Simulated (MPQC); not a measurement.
# SiH3Br (SMILES [SiH3]Br) at HF/def2-TZVP

Aim: the vertical ionisation energy of SiH3Br at HF/def2-TZVP, from 2 runs. 

The calculation is run with MPQC 2.3.1.

4 further runs of the same task are left out: 2 that didn't finish, 2 set aside as unsound or not needed.

## (1) Starting point

SiH3Br: 5 atoms, total charge 0, spin state singlet. SMILES: `[SiH3]Br`. The shape is that of a PBE0-D4/def2-TZVP optimisation.

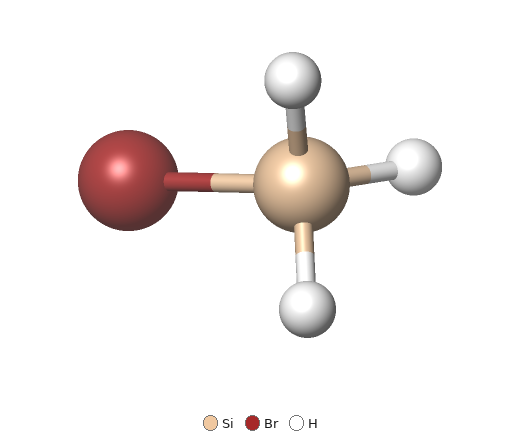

Viewed from a chosen angle; silicon light orange, bromine red, hydrogen white.

## (2) The energy at HF/def2-TZVP

Input file run.in:

```
molecule<Molecule>: (
   symmetry = c1
   unit = angstrom
   { atoms geometry } = {
      Si [ -0.147420 0.056100 -0.043220 ]
      Br [ 1.853020 -0.705130 0.543250 ]
      H  [ -1.064550 -0.105170 1.107850 ]
      H  [ -0.625550 -0.731350 -1.202270 ]
      H  [ -0.015510 1.485560 -0.405610 ]
   }
)
basis<GaussianBasisSet>: (
   name = "def2-TZVP"
   molecule = $:molecule
   basisdir = "."
   puream = yes
)
mpqc: (
   checkpoint = no
   savestate = no
   restart = no
   do_energy = yes
   do_gradient = no
   optimize = no
   mole<CLHF>: (
      molecule = $:molecule
      basis = $:basis
      total_charge = 0
      memory = 1000000000
      print_evals = yes
      maxiter = 120
      value_accuracy = 1e-08
      guess_wavefunction<ExtendedHuckelWfn>: (
         molecule = $:molecule
         total_charge = 0
         multiplicity = 1
         basis<GaussianBasisSet>: (
            name = "STO-3G"
            molecule = $:molecule
         )
      )
   )
)
```

The basis set def2-TZVP is read from a file made from the Basis Set Exchange's data (not shown).

Started as:

```bash
$ mpqc run.in > run.out
```

The log of the run, shortened:

```text
MPQC: Massively Parallel Quantum Chemistry
[...]
  CLSCF::init: total charge = 0
[...]
  nbasis = 103
[...]
  iter     1 energy = -2835.0921003153 delta = 1.32960e-01
[...]
  LUMO is    27   A =   0.104469
  total scf energy = -2863.1488716219
Value of the MolecularEnergy: -2863.1488716219
[...]
      symmetry = c1
[...]
```

Wall time 36 s (1 thread of Arm Neoverse N1, shared host); peak memory 0.5 GiB.

## (3) The doublet cation, same level

Input file mol.in:

```
% emacs should use -*- KeyVal -*- mode
molecule<Molecule>: (
   symmetry = c1
   unit = angstrom
   { atoms geometry } = {
      Si [ -0.147420     0.056100    -0.043220 ]
      Br [ 1.853020    -0.705130     0.543250 ]
      H  [ -1.064550    -0.105170     1.107850 ]
      H  [ -0.625550    -0.731350    -1.202270 ]
      H  [ -0.015510     1.485560    -0.405610 ]
   }
)
basis<GaussianBasisSet>: (
   name = "def2-TZVP"
   molecule = $:molecule
   basisdir = "."
   puream = yes
)
mpqc: (
   checkpoint = no
   savestate = no
   restart = no
   do_energy = yes
   do_gradient = no
   optimize = no
   mole<UHF>: (
      molecule = $:molecule
      basis = $:basis
      total_charge = 1
      multiplicity = 2
      memory = 1000000000
      print_evals = yes
      maxiter = 120
      value_accuracy = 1e-08
      guess_wavefunction<HSOSHF>: (
         molecule = $:molecule
         total_charge = 1
         multiplicity = 2
         memory = 1000000000
         value_accuracy = 1e-3
         basis<GaussianBasisSet>: (
            name = "STO-3G"
            molecule = $:molecule
         )
         guess_wavefunction<ExtendedHuckelWfn>: (
            molecule = $:molecule
            total_charge = 1
            multiplicity = 2
            basis<GaussianBasisSet>: (
               name = "STO-3G"
               molecule = $:molecule
            )
         )
      )
   )
)
```

The basis set def2-TZVP is read from a file made from the Basis Set Exchange's data (not shown).

Started as:

```bash
$ mpqc mol.in > mol.out
```

The log of the run, shortened:

```text
MPQC: Massively Parallel Quantum Chemistry
[...]
      HSOSSCF::init: total charge = 1
[...]
      iter     1 energy = -2737.8834194808 delta = 4.83250e-01
[...]
  <S^2>      = 0.760758
  total scf energy = -2862.7773114516
Value of the MolecularEnergy: -2862.7773114516
[...]
      symmetry = c1
[...]
      nbasis = 103
[...]
    nalpha = 26
    nbeta = 25
[...]
```

It took 74 s on 1 thread of Arm Neoverse N1, shared host; peak memory 0.49 GiB.

## (4) What came out

At HF/def2-TZVP:

```
                                          quantity           value
                      singlet SiH3Br: total energy  -2863.14887 Eh
                       singlet SiH3Br: HOMO energy       -11.42 eV
                       singlet SiH3Br: LUMO energy         2.84 eV
                     singlet SiH3Br: HOMO–LUMO gap        14.26 eV
                      doublet cation: total energy  -2862.77731 Eh
                              doublet cation: ⟨S²⟩           0.761
vertical ionisation energy (to the doublet cation)       10.111 eV
```

What this shows: The vertical ionisation energy comes to 10.11 eV (233 kcal/mol). −ε(HOMO) before ionisation, 11.42 eV, is 1.31 eV above this ionisation energy.
